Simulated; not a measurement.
**Ligand exchange: B(CH3)2(NH2) + SiH3(GeH3) → B(CH3)2(SiH3) + GeH3(NH2)**

Species: B(CH3)2(NH2), singlet; SiH3(GeH3), singlet; B(CH3)2(SiH3), singlet; GeH3(NH2), singlet. The partners trade NH2 for SiH3: B–NH2 and Ge–SiH3 bonds give way to B–SiH3 and Ge–NH2.

Shapes, held fixed at every level: PBE0-D4/def2-TZVP. Programs: an electronic-structure code. The zero-point and thermal change to 298 K, harmonic and unscaled (PBE0-D4/def2-TZVP), is -6.3 kJ/mol.

| level | kind | ΔH(298 K) (kJ/mol) | less CCSD(T)/def2-TZVPP |
| --- | --- | --- | --- |
| PBE-D4/def2-TZVPP | GGA | +172.2 | +3.7 |
| r2SCAN-D4/def2-TZVPP | meta-GGA | +172.7 | +4.2 |
| PBE0-D4/def2-TZVPP | global hybrid | +173.1 | +4.6 |
| r2SCAN0-D4/def2-TZVPP | global hybrid | +174.4 | +5.9 |
| wB97M-V/def2-TZVPP | range-separated hybrid | +172.3 | +3.8 |
| MP2/def2-SVP | perturbation theory | +180.9 | +12.4 |
| MP2/def2-TZVPP | perturbation theory | +169.7 | +1.2 |
| CCSD(T)/def2-TZVPP | coupled cluster or CI | +168.5 | 0.0 |

The highest level, CCSD(T)/def2-TZVPP, gives ΔH(298 K) = +168.5 kJ/mol; the levels span +168.5 to +180.9. The column of differences is taken from that level and isn't an error. No measured value is set beside it here. Relativity is left out for Ge unless named. Correlated rows may include outer-core shells of Ge, which these sets cover unevenly.

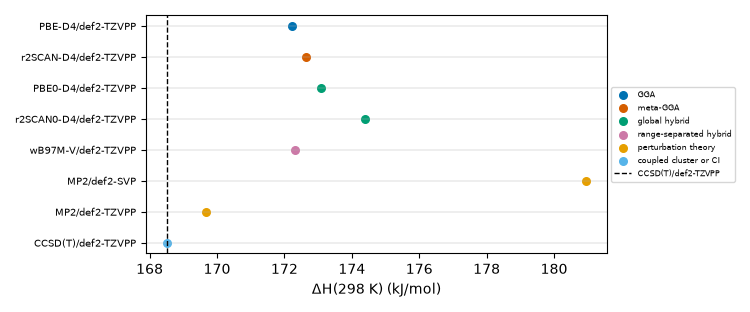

The values of the table, level by level.

Timing: 32 timed runs behind this (inputs of 7 to 13 atoms) took 0.8 s to 3.2 min of wall time each (median 3.6 s), on 2 to 4 threads of Arm Neoverse V2 (where recorded). For example: PBE-D4/def2-TZVPP single point (4 runs), 0.8 to 4 s each; PBE0-D4/def2-TZVP vibrational analysis (4 runs), 26 s to 3.2 min each. Each time covers all that its run computed. Some hosts were shared, and the program was a development build.
